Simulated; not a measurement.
A series of calculations on BH4OBr

### Relaxation

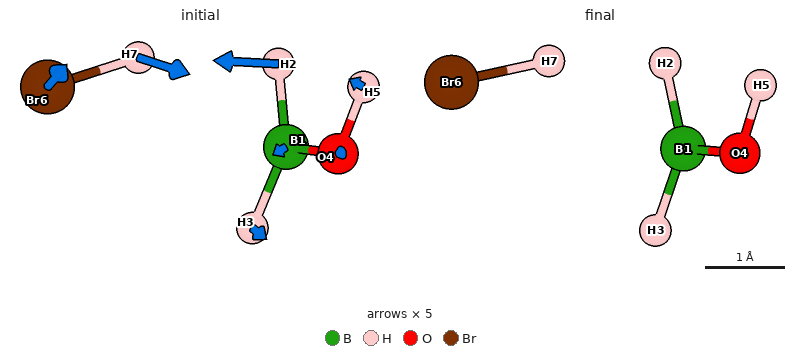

The structure of BH₄OBr before (left) and after (right) a relaxation, at one scale. The blue arrows give the displacements, 5 times their true length.

Style: ball-and-stick. Shown from a free direction.

The run was meant to prepare an end point of a later path (reaction) calculation, from a guessed geometry; whether the relaxed structure still is that end point isn't judged here.

Level of theory: RKS LDA/def2-SVP.

Input
```yaml
crystal:
  periodic: [false, false, false]
  atoms:
    - { symbol: B, position_ang: [0.004146, -0.260402, -0.001735] }
    - { symbol: H, position_ang: [-0.077414, -0.506724, 1.181255] }
    - { symbol: H, position_ang: [1.050505, 0.090521, -0.515916] }
    - { symbol: O, position_ang: [-1.045893, -0.446206, -0.811579] }
    - { symbol: H, position_ang: [-1.863516, -0.72578, -0.35828] }
    - { symbol: Br, position_ang: [-0.315693, 2.751093, 1.148323] }
    - { symbol: H, position_ang: [-0.080534, 1.312098, 1.540632] }
basis:
  gaussian: { orbitals: def2-SVP }
hamiltonian:
  xc: lda
relax:
  f_tol: 0.03
  max_steps: 50
```

Command:
```bash
dft run input.yaml --threads 1 --pin off --max-ram 2048MiB --backend cpu --events-out ev --progress --plain --runs-dir out
```

> Summarise the run.

The atom that moves furthest after the best rigid fit is H2 (0.18 Å). Largest moves by element: H 0.18 Å, Br 0.11 Å, B 0.04 Å, O 0.03 Å. Near-neighbour distances that change, for instance: B1–Br6 3.239 → 3.157 Å, Br6–H7 1.510 → 1.465 Å, B1–H2 1.211 → 1.241 Å. Over 8 geometry steps the energy falls by 6.82 kJ/mol. The largest force component goes from 1.2 to 0.015 eV/Å. The run took 10 s on 1 thread of Arm Neoverse V2 (shared host), peak memory 0.14 GiB.

### Relaxation

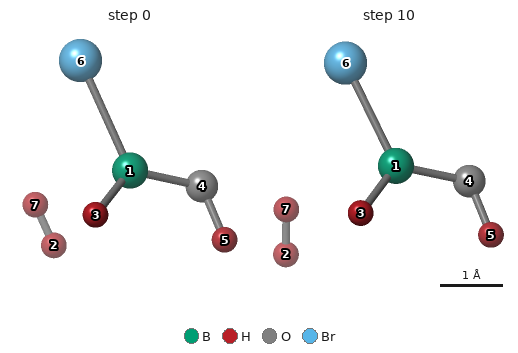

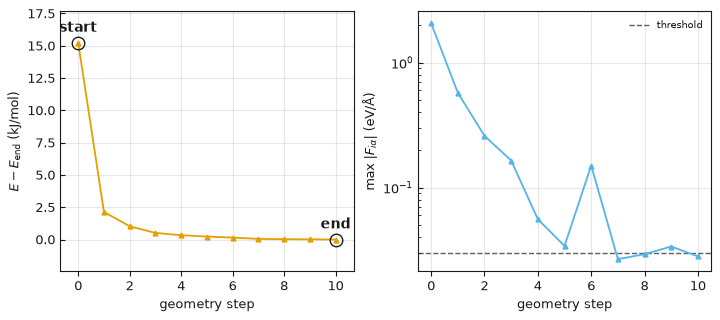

First and last geometry of a relaxation of BH4OBr, with the history of the run. The picture is a ball-and-stick view, seen at a tilt.

The run was meant to prepare an end point of a later path (reaction) calculation, from a guessed geometry; whether the relaxed structure still is that end point isn't judged here.

The calculation used RKS LDA/def2-SVP. (no spin polarisation; force threshold 0.03 eV/Å; at most 50 steps)

> Did the run converge, and what did it change?

It converged. Over 10 geometry steps the energy falls by 15.2 kJ/mol. The largest force component goes from 2.1 to 0.028 eV/Å. The atom that moves furthest after the best rigid fit is H2 (0.57 Å). Largest moves by element: H 0.57 Å, O 0.20 Å, B 0.16 Å, Br 0.12 Å. Near-neighbour distances that change, for instance: B1–Br6 1.998 → 1.906 Å, H2–H7 0.729 → 0.784 Å, B1–O4 1.331 → 1.337 Å. Cost: 12 s on 1 thread of Arm Neoverse V2, with other jobs on the host, peak memory 0.14 GiB.

Limits of the set-up: the start holds two separate molecules, 2.3 Å apart at their closest, whose relative position is a soft coordinate and is computed without a dispersion correction.

### Path

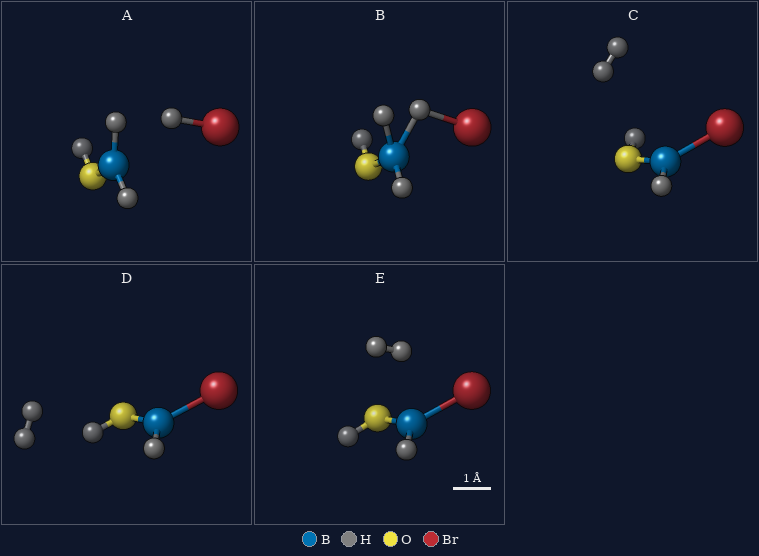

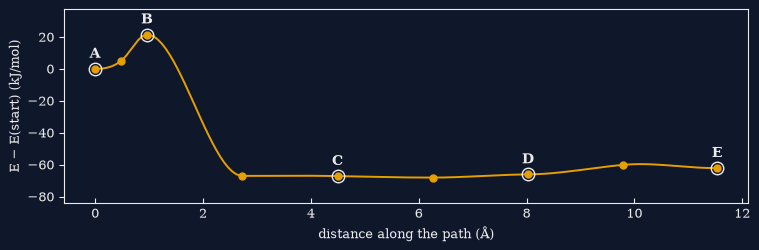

A nudged-elastic-band calculation for BH₄OBr. Images are numbered from 0 (start) to 8 (end). Frames A to E are images 0, 2, 4, 6, 8. The picture is a ball-and-stick view, seen from a free direction.

All numbers below come from an electronic-structure code, RKS LDA/def2-SVP. Set-up: 7 movable images; climbing image; force threshold 0.05 eV/Å; iteration limit 60; starting path through a guess of the saddle point.

Describe the mechanism and the energy profile.

Answer. The path has more than one stage, and so few images may leave a stage unresolved. Breaking: B–H (1.24 → 3.08 Å), Br–H (1.46 → 2.92 Å). Forming: B–Br (3.16 → 1.91 Å), H–H (1.57 → 0.78 Å). Forward barrier 21.5 kJ/mol, backward barrier 83.7 kJ/mol, with image 2 at the top; the reaction energy is −62.1 kJ/mol. Image 5 lies below both ends, at −68.1 kJ/mol, which points to an intermediate minimum that so few images don't resolve. The band converged in 32 iterations. The largest component of the band force went from 3.9 to 0.041 eV/Å. The climbing image converged on the top of the path. Its curvatures weren't checked.

Cost: 3.4 min on 1 thread of Arm Neoverse V2, with other jobs on the host, peak memory 0.14 GiB.
